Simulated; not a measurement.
**C₄H₉NSi: density, localisation and related maps**

```xyz
15

C    -1.3756    0.9017   -0.2052
C    -0.5804   -0.3245   -2.9441
C    -1.6743   -2.1510   -0.6847
C     1.0389   -0.8718   -0.4694
N     2.1193   -1.0387   -0.0807
Si   -0.7088   -0.6020   -1.0978
H    -0.7603    1.7900   -0.4136
H    -2.4059    1.1137   -0.5327
H    -1.3884    0.7414    0.8835
H     0.0406    0.5559   -3.1690
H    -0.1327   -1.1964   -3.4445
H    -1.5804   -0.1578   -3.3751
H    -1.2320   -3.0336   -1.1711
H    -1.6889   -2.3295    0.4012
H    -2.7158   -2.0547   -1.0305
```

Geometry: PBE0-D3(BJ)/def2-SVP.

These are results of an electronic-structure code, isolated molecule in a Gaussian basis; Kohn-Sham density functional theory, functional PBE0, not measurements.

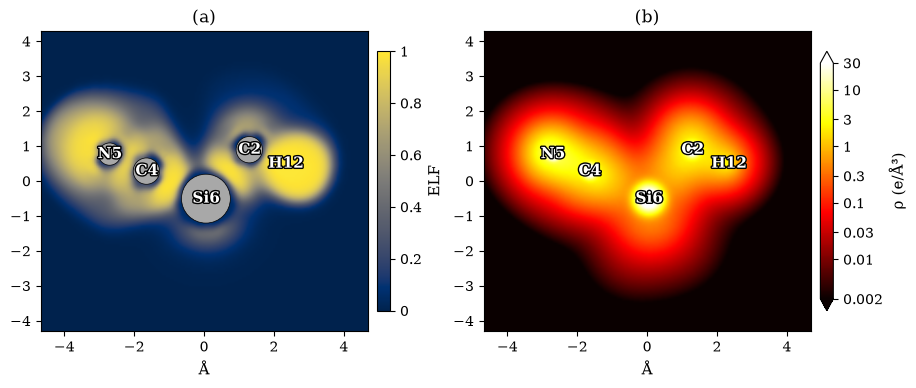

Figure 1. (a) electron localisation function; (b) total electron density on the plane of atoms Si6, C2 and H12. Grey discs cover the atomic cores in the ELF map.

What do the fields say about this system?

Answer.
- The section cuts through C, N, Si and H sites.
- C–N (1.16 Å): the density is about 3.6 e/Å³ at the midpoint; the ELF peaks at about 0.90 between the atoms: a short, multiple covalent bond.
- C–Si (1.87 Å): the density is about 0.97 e/Å³ at the midpoint; the ELF peaks at about 1 between the atoms, as expected for a shared electron pair.
- C–H (1.10 Å): ρ is about 1.8 e/Å³ halfway; the ELF climbs to about 1 towards the hydrogen, as it does in any bond to H; a covalent bond by its length.
- The ELF also peaks beside N5, away from the bonds: lone-pair regions.

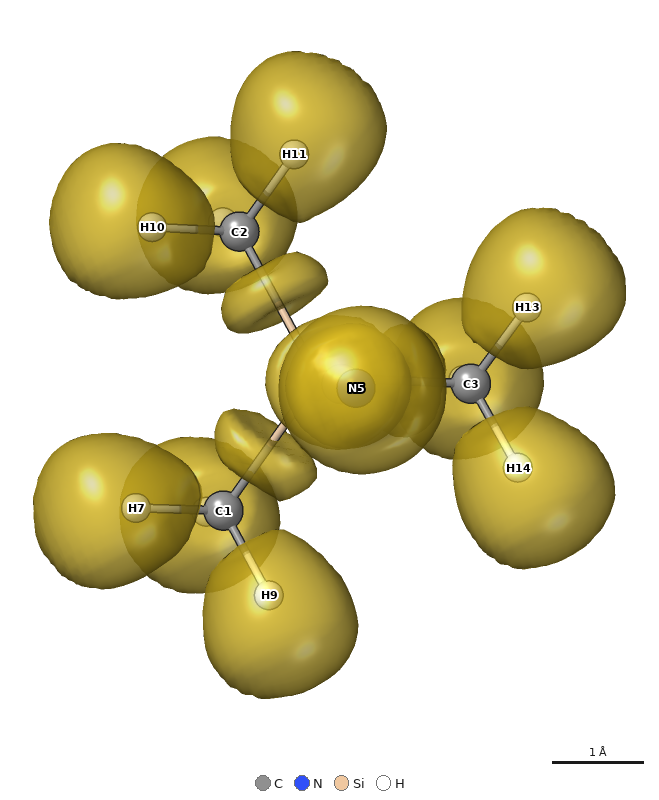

Figure 2. Isosurface of the ELF at 0.8 (yellow), seen across its widest extent. Only the valence region is drawn (cores and ρ < 0.01 e/Å³ removed).

Describe the localisation domains.

Answer. The surface consists of one region between bonded C–N atoms (shared pairs), four regions between bonded C–Si atoms (shared pairs), nine regions around hydrogen nuclei and one lobe on N, pointing away from the bonds (lone pairs).

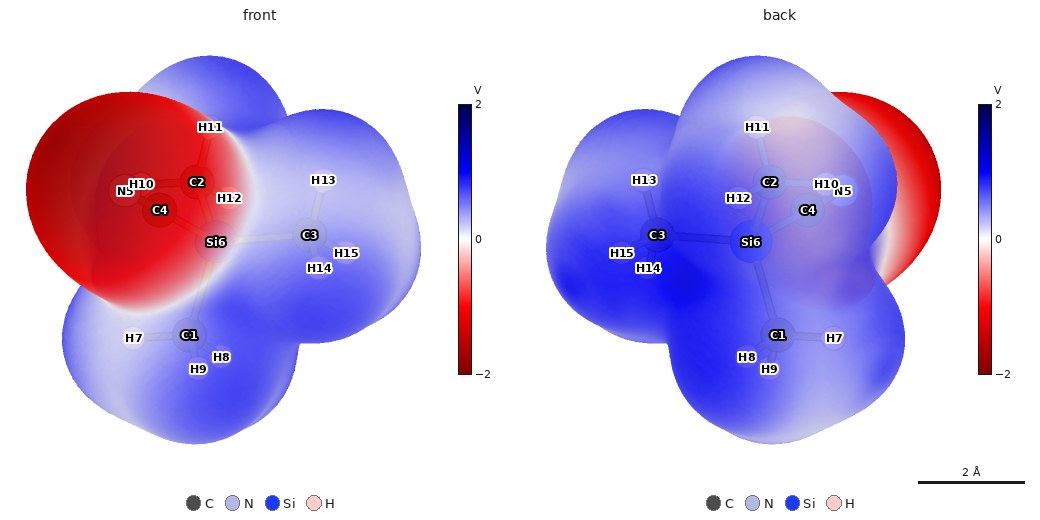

Figure 3. The electrostatic potential painted on the density surface at 0.001 e/bohr³, seen from the front and from behind; the colour scale runs from red (negative) to blue (positive).

Where is the surface potential most negative and most positive?

Answer. The most negative region (about −1.7 V) lies over N5, the most positive (about +1.0 V) over Si6. N5 is a likely acceptor of a hydrogen bond.

How polar is the molecule by this calculation?

Answer. Its dipole moment is 4.41 D.

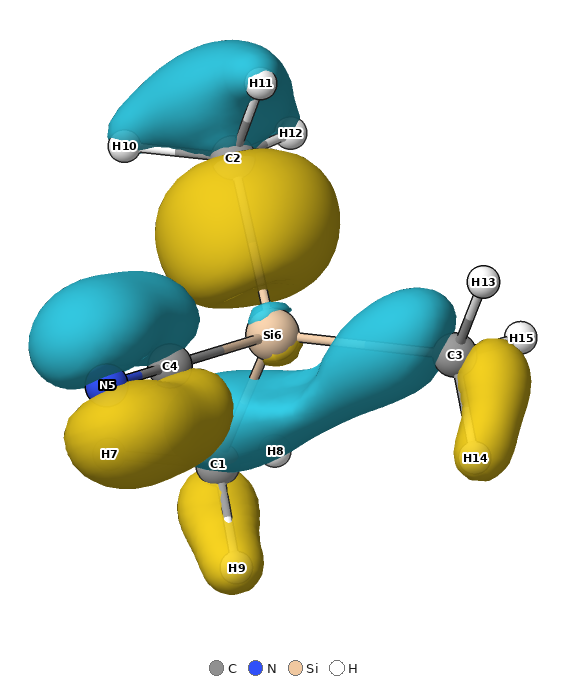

Figure 4. The HOMO at ±0.15 Å⁻³ᐟ² (yellow and cyan are the two phases), seen at a tilt.

What is the character of this orbital?

Answer. Its weight (Hirshfeld) is mainly on C2 (about 25 %), N5 (about 20 %), Si6 (about 15 %), C4 (about 10 %), C3 (about 10 %) and C1 (about 10 %). It is one of a degenerate set, so its orientation is arbitrary. Its energy is −9.03 eV.

Cost: the run behind this (15 atoms in its input) took 7.8 s of wall time on 2 threads of Intel Xeon Platinum 8259CL (Skylake/Cascade Lake). Launch command: `dft run input.yaml --threads 2 --pin off --max-ram 5220MiB --events-out events.jsonl --progress --plain --runs-dir runs`. The host was shared, and the program was a development build.
